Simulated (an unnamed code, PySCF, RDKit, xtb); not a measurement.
# NaBH2O2: from the formula to a structure, part 2 of 2

Only the formula NaBH2O2 is given. Aim: find the structure of lowest free energy at 1000 K, then its properties.

xtb, the unnamed code and PySCF; isolated molecules. The steps go on from the part before.

## 11. Free energies and the winner

Energies in kcal/mol from c619a; G adds the thermal terms to the CCSD(T)/def2-TZVPP energy.

| label | SMILES | spin | B3LYP/6-31G* | HF/def2-TZVPP | MP2/def2-TZVPP | CCSD(T)/def2-TZVPP | G | share at equilibrium | T1 |
| --- | --- | --- | --- | --- | --- | --- | --- | --- | --- |
| c619a | [O]1[BH]2[OH][Na]12 ‡ | singlet | 0.0 | 0.0 | 0.0 | 0.0 | 0.0 | 97.9 % | 0.014 |
| c586a | [OH][B]12[H][Na]1[O]2 ‡ | singlet | 10.5 | 9.5 | 9.6 | 9.5 | 7.7 | 2.1 % | 0.014 |
| c653a | O[B](O)[Na] | singlet | 55.9 | 55.7 | 55.5 | 52.8 | 50.6 | < 0.1 % | 0.013 |

‡ marks the bonded skeleton alone, with all bonds drawn single: no Lewis structure was assigned that passes a check against the bond lengths.

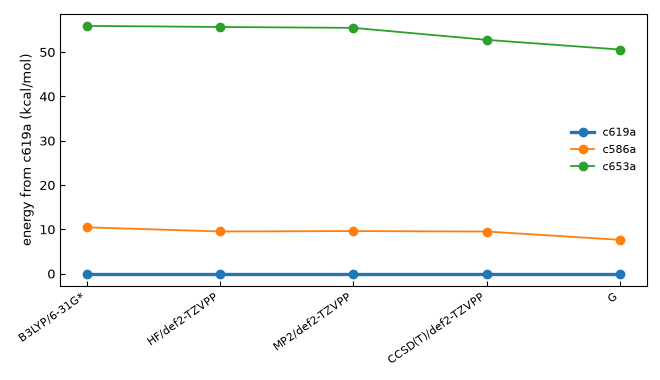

The finalists at each level, measured from c619a.

Lowest found: c619a, `[O]1[BH]2[OH][Na]12` ‡, a singlet of point group Cs. Bond lengths: B1–Na2 2.519 Å, B1–O3 1.297 Å, Na2–O3 2.119 Å, B1–O4 1.468 Å, Na2–O4 2.199 Å, B1–H5 1.215 Å, O4–H6 0.966 Å. Some angles: B1–Na2–O3 31.0°, B1–Na2–O4 35.4°, O3–Na2–O4 66.4°, Na2–B1–O3 57.2°, Na2–B1–O4 60.3°, O3–B1–O4 117.6°, B1–O3–Na2 91.8°, B1–O4–Na2 84.3°, Na2–B1–H5 173.9°, O3–B1–H5 128.8°.

```xyz
6

B    -0.4786   -0.8740    0.2578
Na    1.7858    0.1606    0.6425
O    -0.3115    0.3978    0.4494
O     0.7169   -1.7253    0.2703
H    -1.5097   -1.4863    0.0633
H     0.5033   -2.6556    0.1203
```

‡ marks the bonded skeleton alone, with all bonds drawn single: no Lewis structure was assigned that passes a check against the bond lengths.

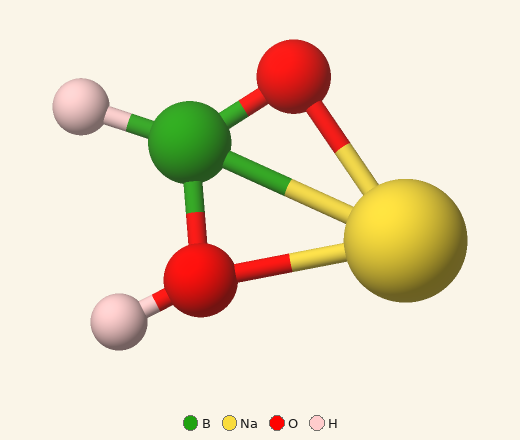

The lowest structure found, seen from a chosen angle (boron green, sodium yellow, oxygen red, hydrogen pink).

## 12. Density, orbitals and dipole (PBE0/def2-TZVPD)

input.yaml

```yaml
crystal:
  periodic: [false, false, false]
  atoms:
    - {symbol: B, position_ang: [-0.478598, -0.874050, 0.257814]}
    - {symbol: Na, position_ang: [1.785751, 0.160631, 0.642539]}
    - {symbol: O, position_ang: [-0.311458, 0.397839, 0.449368]}
    - {symbol: O, position_ang: [0.716949, -1.725334, 0.270259]}
    - {symbol: H, position_ang: [-1.509735, -1.486283, 0.063319]}
    - {symbol: H, position_ang: [0.503300, -2.655644, 0.120318]}
basis:
  gaussian:
    orbitals: def2-TZVPD
output:
  forces: true
  orbitals: {seedname: orbitals}
hamiltonian:
  xc: pbe0
magnetization:
  spin_polarized: false
  initial_magnetization: 0
total_charge: 0
```

Run with:

```
$ dft run input.yaml --threads 1 --pin off --max-ram 2610MiB --events-out events.jsonl --progress --plain --runs-dir runs
```

What it wrote (excerpt; [...] marks lines left out):

```text
Warning: RAYON_NUM_THREADS=1 ignored (pool sized by the plan → 1); use --threads N
Functional definition: PBE0
  name "PBE0"
[...]
965 factors; their error is unknown
[...]
mean field -9216.82252549 eV, -338.7119804251 hartree, gradient 4.7e-5 eV, S^2 0.000000; 0 other end points of the search recorded, 0 dependent functions left out
[...]
reference -9216.82257014 eV, -338.7119820660 hartree; 17, 17 occupied and 153, 153 virtual orbitals, 965 factors
Total energy: -9216.82257014 eV, -338.7119820660 hartree
Atom 0 at    -0.478598    -0.874050     0.257814 Å, force     0.130569     0.199570     0.041262 eV/Å
Atom 1 at     1.785751     0.160631     0.642539 Å, force     0.063476     0.082646     0.018119 eV/Å
Atom 2 at    -0.311458     0.397839     0.449368 Å, force     0.010454    -0.367636    -0.049057 eV/Å
Atom 3 at     0.716949    -1.725334     0.270259 Å, force    -0.304896    -0.321790    -0.076713 eV/Å
Atom 4 at    -1.509735    -1.486283     0.063319 Å, force     0.002108    -0.010586    -0.001194 eV/Å
Atom 5 at     0.503300    -2.655644     0.120318 Å, force     0.098288     0.417796     0.067583 eV/Å
Dipole moment:     1.414404    -0.091527     0.139614 e Å
```

Run time: 9 s. Hardware: 1 thread of Intel Xeon at 2.50GHz (Skylake/Cascade Lake), shared host.

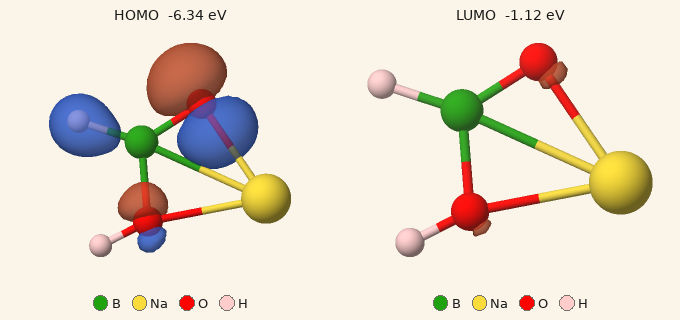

Frontier orbitals of this run, surfaces at ±0.2 Å^-3/2.

## 13. Frequencies after a tight-binding relaxation (GFN2-xTB)

start.xyz

```xyz
6
c619a
B     -0.478598    -0.874050     0.257814
Na     1.785751     0.160631     0.642539
O     -0.311458     0.397839     0.449368
O      0.716949    -1.725334     0.270259
H     -1.509735    -1.486283     0.063319
H      0.503300    -2.655644     0.120318
```

Run with:

```
$ xtb start.xyz --gfn 2 --ohess tight
```

What it wrote (excerpt; [...] marks lines left out):

```text
* xtb version 6.7.1
[...]
          :  # basis functions                  18          :
[...]
          :  # electrons                        18          :
[...]
          :  Hamiltonian                  GFN2-xTB          :
[...]
          :  net charge                          0          :
          :  unpaired electrons                  0          :
[...]
   *** convergence criteria satisfied after 13 iterations ***
[...]
   *** GEOMETRY OPTIMIZATION CONVERGED AFTER 10 ITERATIONS ***
[...]
   *** convergence criteria satisfied after 3 iterations ***
[...]
         ::                     SUMMARY                     ::
         :::::::::::::::::::::::::::::::::::::::::::::::::::::
         :: total energy             -10.724142248334 Eh    ::
         :: gradient norm              0.000116240914 Eh/a0 ::
         :: HOMO-LUMO gap              2.451568433158 eV    ::
         ::.................................................::
         :: SCC energy               -10.791232359975 Eh    ::
         :: -> isotropic ES            0.158031024810 Eh    ::
         :: -> anisotropic ES          0.004047290590 Eh    ::
         :: -> anisotropic XC         -0.000207489419 Eh    ::
         :: -> dispersion             -0.002035509435 Eh    ::
         :: repulsion energy           0.067090111641 Eh    ::
         :: add. restraining           0.000000000000 Eh    ::
         :: total charge               0.000000000000 e     ::
         :::::::::::::::::::::::::::::::::::::::::::::::::::::
[...]
         9        2.0000           -0.3443502              -9.3702 (HOMO)
        10                         -0.2542568              -6.9187 (LUMO)
[...]
     #   Z          covCN         q      C6AA      α(0)
     1   5 B        3.310     0.409    15.512     6.568
     2  11 Na       2.119     0.717    67.971    26.680
     3   8 O        1.445    -0.654    26.721     6.966
     4   8 O        2.236    -0.596    24.992     6.752
     5   1 H        0.931    -0.157     8.051     4.437
     6   1 H        0.806     0.280     0.783     1.390
[...]
          | TOTAL ENERGY              -10.724142248336 Eh   |
          | TOTAL ENTHALPY            -10.689065636116 Eh   |
          | TOTAL FREE ENERGY         -10.722609040003 Eh   |
          | GRADIENT NORM               0.000116176759 Eh/α |
[...]
```

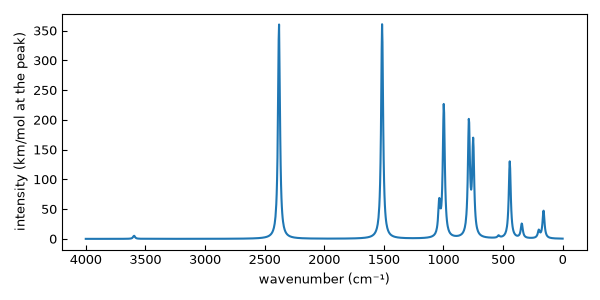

Harmonic infrared spectrum, unscaled, lines broadened by 10 cm⁻¹.

## 14. Electronic excitations (TD-PBE0/def2-SVPD)

An in-house driver calls PySCF's response routines at TD-PBE0/def2-SVPD; it has no typed input.

What it wrote:

```text
coarse grid: 6128 points
cycle   1  E = -338.2052569426  dE =  2.980e-01  |g| = 1.003e+00  |ddm| = 2.798e+00
cycle   2  E = -336.5743403853  dE =  1.631e+00  |g| = 2.544e+00  |ddm| = 4.841e+00
cycle   3  E = -338.3705828333  dE = -1.796e+00  |g| = 4.538e-01  |ddm| = 4.405e+00
cycle   4  E = -338.4079571360  dE = -3.737e-02  |g| = 1.904e-01  |ddm| = 5.082e-01
cycle   5  E = -338.4147480395  dE = -6.791e-03  |g| = 2.298e-02  |ddm| = 1.968e-01
cycle   6  E = -338.4148666231  dE = -1.186e-04  |g| = 8.495e-03  |ddm| = 4.826e-02
cycle   7  E = -338.4148834815  dE = -1.686e-05  |g| = 8.894e-04  |ddm| = 1.362e-02
cycle   8  E = -338.4148836741  dE = -1.926e-07  |g| = 1.889e-04  |ddm| = 1.507e-03
final grid: 55688 points
cycle   9  E = -338.4612631205  dE = -2.286e-05  |g| = 8.549e-03  |ddm| = 4.525e-02
cycle  10  E = -338.4612323054  dE =  3.082e-05  |g| = 1.529e-02  |ddm| = 1.932e-02
cycle  11  E = -338.4612767186  dE = -4.441e-05  |g| = 1.228e-03  |ddm| = 1.335e-02
cycle  12  E = -338.4612770047  dE = -2.861e-07  |g| = 3.073e-04  |ddm| = 1.154e-03
cycle  13  E = -338.4612770217  dE = -1.700e-08  |g| = 6.245e-05  |ddm| = 3.090e-04
cycle  14  E = -338.4612770226  dE = -8.972e-10  |g| = 1.687e-05  |ddm| = 9.669e-05
converged SCF energy = -338.4612770226

Static polarisability (au): isotropic 34.003, principal 26.363 35.690 39.956

Singlet excitations
state   eV       nm        f      main configurations
  1   4.3265    286.6   0.06294   H->L 0.99
  2   4.9999    248.0   0.00190   H-1->L 0.99
  3   5.7104    217.1   0.04652   H->L+1 0.98
  4   5.7882    214.2   0.01881   H->L+2 0.98
  5   6.1589    201.3   0.00675   H->L+3 0.94
  6   6.4364    192.6   0.00464   H-1->L+1 0.97
  7   6.6045    187.7   0.02327   H-2->L 0.97
  8   6.6185    187.3   0.00536   H-1->L+2 0.98

Triplet excitations (Tamm-Dancoff, eV): 4.0729 4.9418 5.5964
```

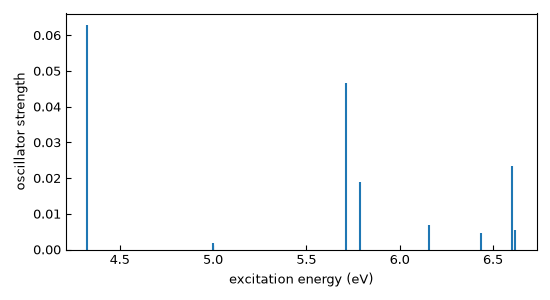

Vertical excitations as sticks.

The roots found:

| excited state | energy (eV) | strength |
| --- | --- | --- |
| 1 | 4.327 | 0.0629 |
| 2 | 5.000 | 0.0019 |
| 3 | 5.710 | 0.0465 |
| 4 | 5.788 | 0.0188 |
| 5 | 6.159 | 0.0067 |
| 6 | 6.436 | 0.0046 |
| 7 | 6.604 | 0.0233 |
| 8 | 6.619 | 0.0054 |

## 15. NMR shieldings (GIAO PBE0/pcSseg-1)

An in-house driver calls PySCF's response routines at GIAO PBE0/pcSseg-1; it has no typed input.

What it wrote:

```text
coarse grid: 6128 points
cycle   1  E = -338.3592402592  dE =  3.255e-01  |g| = 1.055e+00  |ddm| = 1.944e+00
cycle   2  E = -336.7774557898  dE =  1.582e+00  |g| = 2.505e+00  |ddm| = 2.442e+00
cycle   3  E = -338.5157889481  dE = -1.738e+00  |g| = 5.339e-01  |ddm| = 2.229e+00
cycle   4  E = -338.5680190959  dE = -5.223e-02  |g| = 1.744e-01  |ddm| = 3.569e-01
cycle   5  E = -338.5735459088  dE = -5.527e-03  |g| = 1.887e-02  |ddm| = 1.437e-01
cycle   6  E = -338.5736117896  dE = -6.588e-05  |g| = 8.634e-03  |ddm| = 2.042e-02
cycle   7  E = -338.5736286920  dE = -1.690e-05  |g| = 1.094e-03  |ddm| = 7.612e-03
cycle   8  E = -338.5736289626  dE = -2.707e-07  |g| = 2.434e-04  |ddm| = 1.015e-03
final grid: 55688 points
cycle   9  E = -338.6162458575  dE = -2.282e-05  |g| = 9.689e-03  |ddm| = 1.451e-02
cycle  10  E = -338.6162147674  dE =  3.109e-05  |g| = 1.627e-02  |ddm| = 1.399e-02
cycle  11  E = -338.6162609259  dE = -4.616e-05  |g| = 1.764e-03  |ddm| = 1.001e-02
cycle  12  E = -338.6162614298  dE = -5.039e-07  |g| = 4.627e-04  |ddm| = 1.119e-03
cycle  13  E = -338.6162614647  dE = -3.491e-08  |g| = 6.851e-05  |ddm| = 2.560e-04
cycle  14  E = -338.6162614653  dE = -6.225e-10  |g| = 1.738e-05  |ddm| = 4.450e-05
converged SCF energy = -338.6162614653

GIAO shielding tensors (ppm)
atom      isotropic    diamagn.    paramagn.     s11        s22        s33       span
  0 B       79.179     196.497    -117.319     31.143     87.091    119.302     88.159
  1 Na     569.379     628.625     -59.247    543.919    564.797    599.421     55.501
  2 O       94.439     394.756    -300.316   -103.652    126.586    260.384    364.036
  3 O      225.962     392.111    -166.148    139.133    218.994    319.760    180.628
  4 H       26.658      29.563      -2.905     23.751     25.851     30.372      6.620
  5 H       28.662      31.436      -2.774     23.047     23.674     39.266     16.220
```

Isotropic shieldings (absolute, not shifts):

| atoms | shielding (ppm) |
| --- | --- |
| B1 | 79.2 |
| Na2 | 569.4 |
| O3 | 94.4 |
| O4 | 226.0 |
| H5 | 26.66 |
| H6 | 28.66 |

## 16. The cation at the same geometry (PBE0/def2-TZVPD)

input.yaml

```yaml
crystal:
  periodic: [false, false, false]
  atoms:
    - symbol: B
      position_ang: [-0.478598, -0.874050, 0.257814]
    - symbol: Na
      position_ang: [1.785751, 0.160631, 0.642539]
    - symbol: O
      position_ang: [-0.311458, 0.397839, 0.449368]
    - symbol: O
      position_ang: [0.716949, -1.725334, 0.270259]
    - symbol: H
      position_ang: [-1.509735, -1.486283, 0.063319]
    - symbol: H
      position_ang: [0.503300, -2.655644, 0.120318]
basis:
  gaussian:
    orbitals: def2-TZVPD
total_charge: 1
magnetization:
  spin_polarized: true
  initial_magnetization: 1
hamiltonian:
  xc: {name: PBE0}
```

Run with:

```
$ dft run input.yaml --threads 1 --pin off --max-ram 2610MiB --events-out events.jsonl --progress --plain --runs-dir runs
```

What it wrote:

```text
Warning: RAYON_NUM_THREADS=1 ignored (pool sized by the plan → 1); use --threads N
Functional definition: PBE0
  name "PBE0"
  parameter a = 0.25
  parameter kappa = 0.804
  parameter beta = 0.06672455060314922
  exchange = (1 - a)*pbe_x(kappa = kappa, mu = beta*pi^2/3) + a*exact_x
  correlation = pbe_c(beta = beta)
965 factors; their error is unknown
mean field evaluation 1: about -9185.9085 eV, gradient 8.0e1 eV
mean field evaluation 2: about -9098.6520 eV, gradient 1.5e2 eV
mean field evaluation 4: about -9204.1417 eV, gradient 3.3e1 eV
mean field evaluation 8: about -9208.0827 eV, gradient 3.9e-1 eV
mean field evaluation 16: about -9208.1203 eV, gradient 1.3e-3 eV
mean field -9208.12024978 eV, -338.3921776913 hartree, gradient 2.8e-5 eV, S^2 0.756861; 2 other end points of the search recorded, 0 dependent functions left out
reference -9208.12028562 eV, -338.3921790086 hartree; 17, 16 occupied and 153, 154 virtual orbitals, 965 factors
Total energy: -9208.12028562 eV, -338.3921790086 hartree
```

Run time: 27 s. Hardware: 1 thread of Intel Xeon at 2.50GHz (Skylake/Cascade Lake), shared host.

Difference from the parent: 8.70 eV.

## 17. The anion at the same geometry (PBE0/def2-TZVPD)

input.yaml, as its differences from that of step 16:

```diff
@@ -18,3 +18,3 @@
     orbitals: def2-TZVPD
-total_charge: 1
+total_charge: -1
 magnetization:
@@ -23,2 +23,4 @@
 hamiltonian:
-  xc: {name: PBE0}
+  xc: pbe0
+scf:
+  lower_state_search: "off"
```

Run with:

```
$ dft run input.yaml --threads 1 --pin off --max-ram 2610MiB --events-out events.jsonl --progress --plain --runs-dir runs
```

What it wrote (excerpt; [...] marks lines left out):

```text
Warning: RAYON_NUM_THREADS=1 ignored (pool sized by the plan → 1); use --threads N
Functional definition: PBE0
  name "PBE0"
[...]
965 factors; their error is unknown
[...]
mean field -9217.19496715 eV, -338.7256674035 hartree, gradient 5.8e-6 eV, S^2 0.750034; 0 other end points of the search recorded, 0 dependent functions left out
reference -9217.19502252 eV, -338.7256694383 hartree; 18, 17 occupied and 152, 153 virtual orbitals, 965 factors
Total energy: -9217.19502252 eV, -338.7256694383 hartree
Checks for a lower state left out: stability, starts, cluster_reference, orbital_swaps, neighbouring_geometries, increment
```

Wall time 9.9 s (1 thread of Intel Xeon at 2.50GHz (Skylake/Cascade Lake), shared host).

Parent less the species with the added electron: 0.37 eV.

## 18. The triplet at the same geometry (PBE0/def2-TZVPD)

input.yaml

```yaml
crystal:
  periodic: [false, false, false]
  atoms:
    - {symbol: B, position_ang: [-0.478598, -0.874050, 0.257814]}
    - {symbol: Na, position_ang: [1.785751, 0.160631, 0.642539]}
    - {symbol: O, position_ang: [-0.311458, 0.397839, 0.449368]}
    - {symbol: O, position_ang: [0.716949, -1.725334, 0.270259]}
    - {symbol: H, position_ang: [-1.509735, -1.486283, 0.063319]}
    - {symbol: H, position_ang: [0.503300, -2.655644, 0.120318]}
basis:
  gaussian: {orbitals: def2-TZVPD}
magnetization: {spin_polarized: true, initial_magnetization: 2}
hamiltonian: {xc: {name: PBE0}}
```

Run with:

```
$ dft run input.yaml --threads 1 --pin off --max-ram 2610MiB --events-out events.jsonl --progress --plain --runs-dir runs
```

What it wrote:

```text
Warning: RAYON_NUM_THREADS=1 ignored (pool sized by the plan → 1); use --threads N
Functional definition: PBE0
  name "PBE0"
  parameter a = 0.25
  parameter kappa = 0.804
  parameter beta = 0.06672455060314922
  exchange = (1 - a)*pbe_x(kappa = kappa, mu = beta*pi^2/3) + a*exact_x
  correlation = pbe_c(beta = beta)
965 factors; their error is unknown
mean field evaluation 1: about -9201.6500 eV, gradient 4.8e1 eV
mean field evaluation 2: about -9146.3893 eV, gradient 1.1e2 eV
mean field evaluation 4: about -9210.3429 eV, gradient 2.0e1 eV
mean field evaluation 8: about -9212.1715 eV, gradient 2.2e-1 eV
mean field evaluation 16: about -9212.2092 eV, gradient 3.2e-3 eV
mean field evaluation 32: about -9212.1998 eV, gradient 1.2e0 eV
mean field -9212.20918823 eV, -338.5424434078 hartree, gradient 3.8e-5 eV, S^2 2.006483; 6 other end points of the search recorded, 0 dependent functions left out
reference -9212.20923579 eV, -338.5424451556 hartree; 18, 16 occupied and 152, 154 virtual orbitals, 965 factors
Total energy: -9212.20923579 eV, -338.5424451556 hartree
```

Wall time 49 s (1 thread of Intel Xeon at 2.50GHz (Skylake/Cascade Lake), shared host); peak memory 0.54 GiB.

It lies 4.61 eV above the singlet.

## 19. Stability of the closed-shell solution (PBE0/def2-SVP)

start.xyz, as its differences from that of step 13:

```diff
@@ -1,3 +1,3 @@
 6
-c619a
+
 B     -0.478598    -0.874050     0.257814
```

calc.py

```python
# BH2NaO2
from pyscf import gto, dft

molecule = gto.M(
    atom='start.xyz',
    verbose=3,
    basis='def2-svp',
    max_memory=1860,
)

calc0 = dft.RKS(molecule, xc='pbe0')
calc0 = calc0.density_fit(auxbasis='def2-universal-jkfit')
calc0.max_cycle = 100
calc0.grids.level = 3
calc0.kernel()
if not calc0.converged:
    calc0 = calc0.newton().run(calc0.mo_coeff, calc0.mo_occ)

e_final = calc0.e_tot
print('Final energy', e_final)
mo_i, mo_e, stable_i, stable_e = calc0.stability(internal=True, external=True, return_status=True)
print('stable: internal', stable_i, 'external', stable_e)
```

Run with:

```
$ OMP_NUM_THREADS=1 python calc.py
```

What it wrote:

```text
converged SCF energy = -338.441933450003
Final energy -338.44193345000303
<class 'pyscf.df.df_jk.DFRKS'> wavefunction is stable in the internal stability analysis
<class 'pyscf.df.df_jk.DFRKS'> wavefunction is stable in the real -> complex stability analysis
<class 'pyscf.df.df_jk.DFRKS'> wavefunction is stable in the RHF/RKS -> UHF/UKS stability analysis
stable: internal True external True
```

## 20. Results

What follows sums up all 2 parts.

| quantity | value |
| --- | --- |
| lowest structure found | [O]1[BH]2[OH][Na]12 ‡, singlet, Cs |
| next finalist | [OH][B]12[H][Na]1[O]2 ‡, singlet, 7.7 kcal/mol higher in G |
| share at equilibrium, among the finalists | 97.9 % |
| funnel | 22 starts, 8 minima at GFN2-xTB, 7 screening runs, 3 relaxed, 3 ranked |
| harmonic wavenumbers, lowest and highest (B3LYP/6-31G*) | 166 and 3792 cm⁻¹ |
| rotational constants, same geometry | 0.3488, 0.2388, 0.1418 cm⁻¹ |
| dipole moment (PBE0/def2-TZVPD) | 6.84 D |
| HOMO energy (PBE0/def2-TZVPD) | -6.34 eV |
| LUMO energy (PBE0/def2-TZVPD) | -1.12 eV |
| HOMO–LUMO gap (PBE0/def2-TZVPD) | 5.22 eV |
| lowest excitation (TD-PBE0/def2-SVPD) | 4.33 eV (f = 0.063) |
| lowest triplet excitation, same level, Tamm-Dancoff | 4.07 eV |
| vertical ionisation energy | 8.70 eV |
| vertical electron affinity | 0.37 eV |
| vertical triplet less singlet | +4.61 eV |

In words: `[O]1[BH]2[OH][Na]12` ‡ comes out lowest. The next finalist is drawn with the same bonds, or is the same ion pair with the metal elsewhere. B3LYP/6-31G*, HF/def2-TZVPP and MP2/def2-TZVPP already put its bonding pattern lowest among the structures in one piece. Lowest found is not proven lowest: the search is finite, and each finalist counts with one conformer. Patterns outside the rules of the enumeration were met only by chance. Bonds to the alkali or alkaline-earth atom are largely ionic, and its place along soft bends is ill-defined. The lowest isomer need not be the one that is made and kept in a bottle, which depends on barriers.

‡ marks the bonded skeleton alone, with all bonds drawn single: no Lewis structure was assigned that passes a check against the bond lengths.
